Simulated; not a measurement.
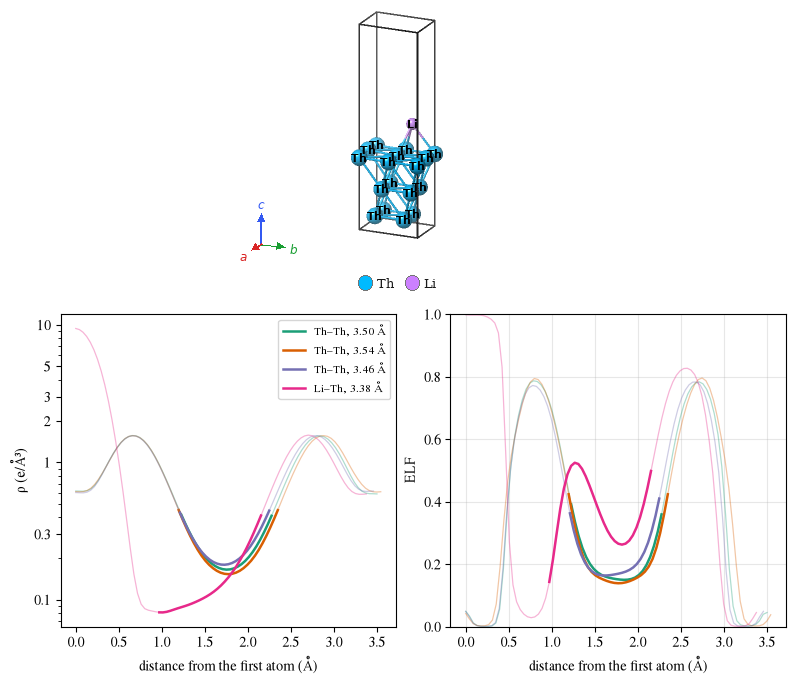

The picture shows: LiTh₁₂ (slab). Valence electron density and electron localisation function along straight lines between neighbouring atoms. Thin, pale parts lie inside the atomic spheres. The structure is drawn too.

Computed without spin polarisation.

All numbers below come from DFT PBE, scalar-relativistic, plane waves, PAW.

The density is the valence pseudo-density of a PAW calculation; it isn't the true density close to the nuclei.

Input

```
crystal:
  lattice:
    - [7.184205, 0.0, 0.0]
    - [3.592102, 6.221704, 0.0]
    - [0.0, 0.0, 18.865879]
  atoms:
    - { symbol: Th, position: [0.1666667, 0.1666667, 0.0530057] }
    - { symbol: Th, position: [0.6666667, 0.1666667, 0.0530057] }
    - { symbol: Th, position: [0.1666667, 0.6666667, 0.0530057] }
    - { symbol: Th, position: [0.6666667, 0.6666667, 0.0530057] }
    - { symbol: Th, position: [-0.1666667, 0.3333333, 0.2084684] }
    - { symbol: Th, position: [0.3333333, 0.3333333, 0.2084684] }
    - { symbol: Th, position: [-0.1666667, 0.8333333, 0.2084684] }
    - { symbol: Th, position: [0.3333333, 0.8333333, 0.2084684] }
    - { symbol: Th, position: [0.0, 0.0, 0.363931] }
    - { symbol: Th, position: [0.5, 0.0, 0.363931] }
    - { symbol: Th, position: [0.0, 0.5, 0.363931] }
    - { symbol: Th, position: [0.5, 0.5, 0.363931] }
    - { symbol: Li, position: [0.1791249, 0.661699, 0.511287] }
basis:
  ecutwfc: 420.0
kpoints:
  mp_grid: { grid: [4, 4, 1] }
hamiltonian:
  xc: pbe
scf:
  occupations: { method: gaussian, width: 0.15 }
  lower_state_search: "off"
relax:
  f_tol: 0.03
  max_steps: 60
  adjacent_minimum: "off"
  constraints: [{ sites: [0, 1, 2, 3] }]
output:
  write_density: true
  write_potential: true
  elf: true
  volumetric_format: npy
```

Launched as:

```sh
dft run input.yaml --threads 4 --pin off --max-ram 10240MiB --backend cpu --events-out ev --progress --plain --runs-dir out
```

The fields are those of the run's last geometry, not of the input's.

**What can be read from the curves?**

Th–Th (3.50 Å): ρ is about 0.17 e/Å³ halfway; the ELF is about 0.15 at the midpoint (no shared electron pair shows on this line).
Th–Th (3.54 Å): the density is about 0.15 e/Å³ at the midpoint; the ELF is about 0.15 at the midpoint: no shared electron pair shows on this line.
Th–Th (3.46 Å): ρ at the midpoint is about 0.18 e/Å³; the ELF is about 0.15 at the midpoint: no localised pair shows between them.
Li–Th (3.38 Å): ρ at the midpoint is about 0.13 e/Å³, with its minimum of 0.08 e/Å³ about 1.0 Å from Li; the ELF is about 0.30 at the midpoint; no shared electron pair shows on this line.

Cost: the PBE relaxation behind this (13 atoms in its input) took 46 s on 4 threads of Intel Xeon 6975P-C (Granite Rapids), with a peak memory of 2.2 GiB. The host was shared, and the program was a development build.
